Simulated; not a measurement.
## Electronic structure of BrClHOSi (SMILES O[Si](Cl)Br) (doublet) in real space

Input

```
crystal:
  periodic: [false, false, false]
  atoms:
    - {symbol: O, position_ang: [0.582423, 0.855249, -0.667747]}
    - {symbol: Si, position_ang: [-0.211805, 0.137666, 0.565979]}
    - {symbol: Cl, position_ang: [-1.682516, -1.093308, -0.190381]}
    - {symbol: Br, position_ang: [1.283486, -1.027430, 1.711810]}
    - {symbol: H, position_ang: [0.078313, 1.054223, -1.461060]}
basis:
  gaussian: {orbitals: def2-TZVPP}
magnetization: {spin_polarized: true, initial_magnetization: 1}
hamiltonian: {xc: pbe0, dispersion: d4}
output: {orbitals: {seedname: orbitals}}
```

Run with:

```sh
dft run in.yaml --threads 4 --pin off --events-out ev --progress --plain --max-ram 10444MiB
```

Geometry: PBE0-D4/def2-TZVP.

Method: UKS PBE0-D4/def2-TZVPP.

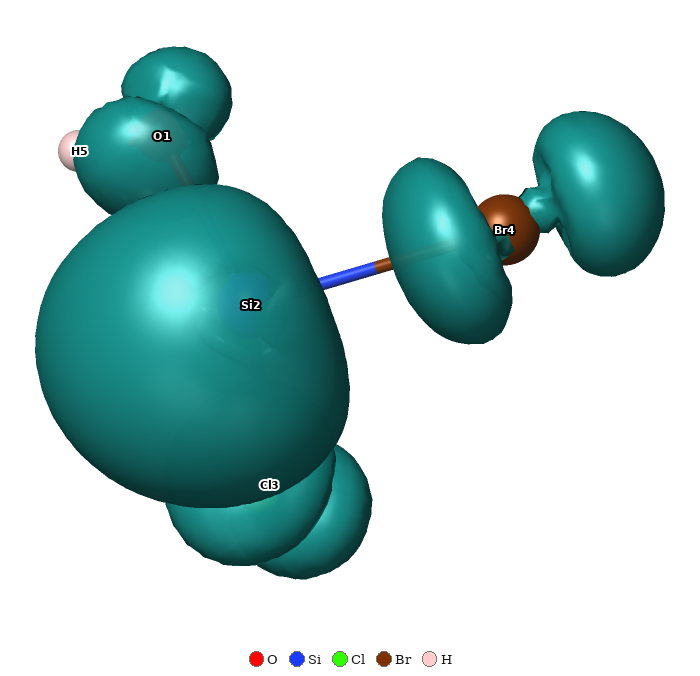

Figure 1. Isosurfaces of the spin density (α minus β) at +0.02 (teal) and −0.02 e/Å³ (pink), seen at a tilt.

> Where is the unpaired spin?

The unpaired spin (1 electron) lies mostly on Si2 (about 0.7), Br4 (about 0.1), Cl3 (about 0.1) and O1 (about 0.1), in electrons by Hirshfeld's partition.

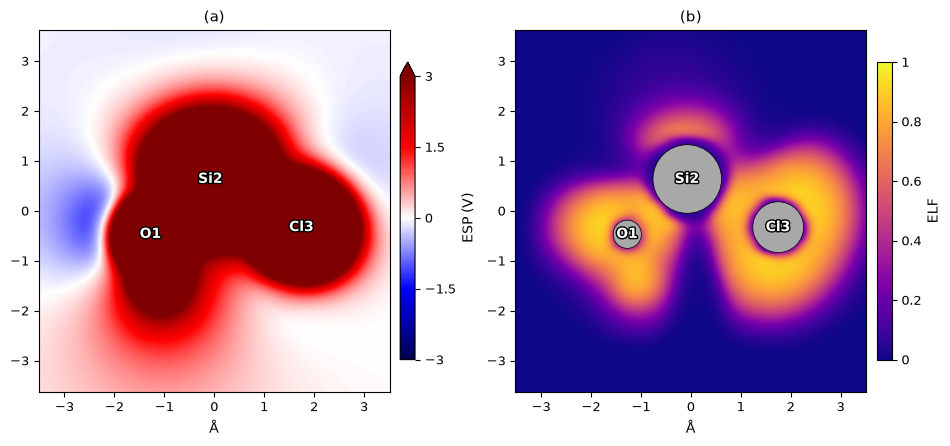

Figure 2. (a) electrostatic potential; (b) electron localisation function on the plane of atoms O1, Si2 and Cl3. Grey discs cover the atomic cores in the ELF map.

> What do the fields say about this system?

The section cuts through O, Si and Cl sites.
Si–O (1.63 Å): the ELF peaks at about 0.85 between the atoms; a polar covalent bond.
Si–Cl (2.06 Å): the ELF peaks at about 0.85 between the atoms, as expected for a polar covalent bond.
The ELF also peaks beside Cl3 and O1, away from the bonds: non-bonding electrons, paired or unpaired.
In this plane, outside the dense part of the molecule, the potential is most negative (−1.0 V) near O1.

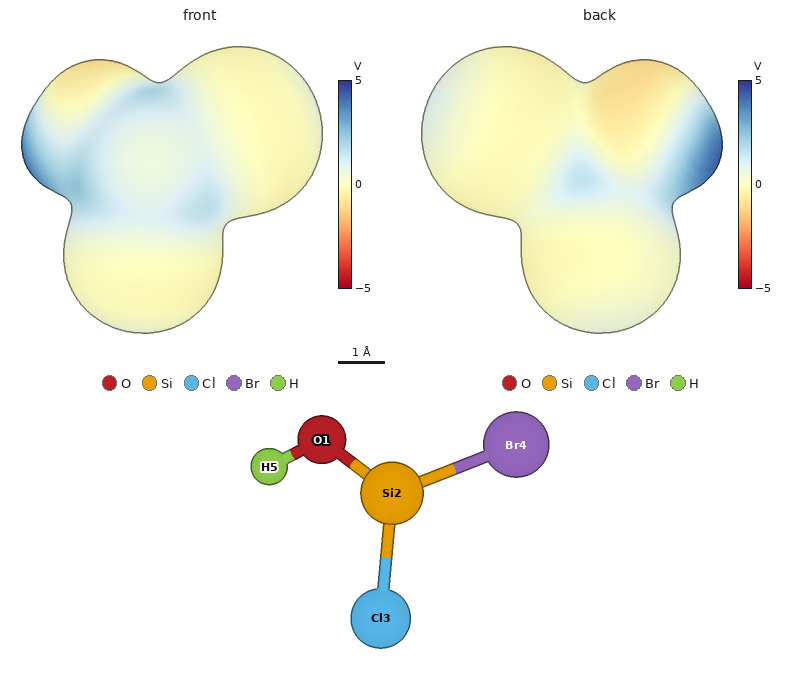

Figure 3. The molecular electrostatic potential painted on the density surface at 0.004 e/bohr³, seen from the front and from behind; red is negative and blue positive. The bare structure is drawn below in the same view.

> Describe the electrostatic potential map.

The most negative region (about −1.0 V) lies over O1, the most positive (about +4.1 V) over H5. Cl3 shows a σ-hole: about +0.6 V at the tip opposite its bond, against about 0.0 V on its flanks. Br4 shows a σ-hole: about +0.8 V at the tip opposite its bond, against about −0.1 V on its flanks. O1 is a likely acceptor of a hydrogen bond.

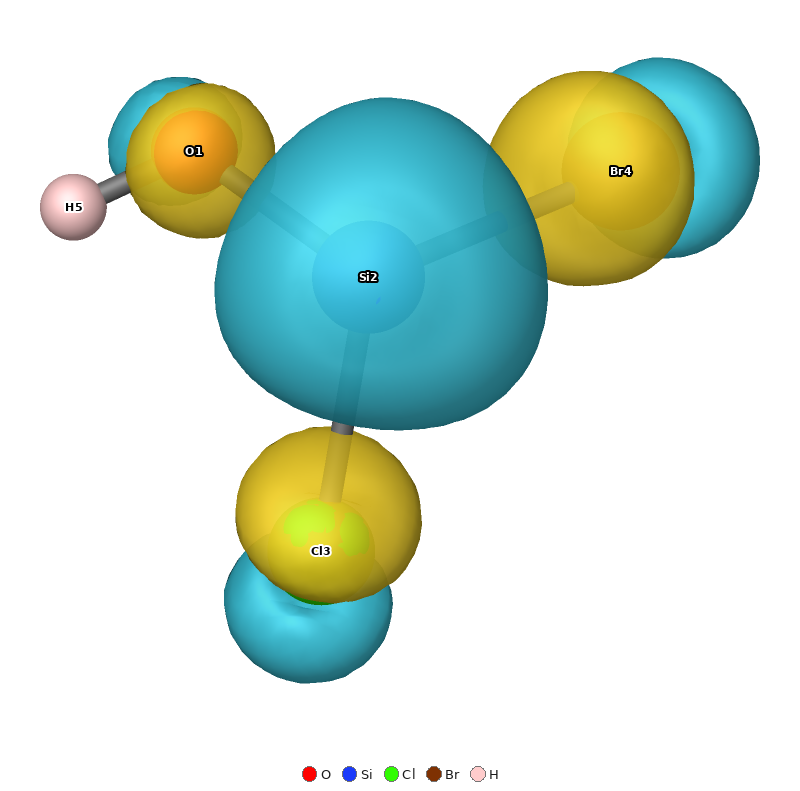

Figure 4. The HOMO (α) at ±0.15 Å⁻³ᐟ² (yellow and cyan are the two phases), seen across its widest extent.

> Describe this orbital and give its energy.

It lies mainly on Si2 (about 55 %), Br4 (about 20 %), Cl3 (about 15 %) and O1 (about 10 %). Its energy is −6.65 eV.

A run of the PBE0-D4/def2-TZVPP single point behind this (5 atoms in its input) took 5.5 s on 4 threads of Arm Neoverse V1. The host was shared, and the program was a development build.
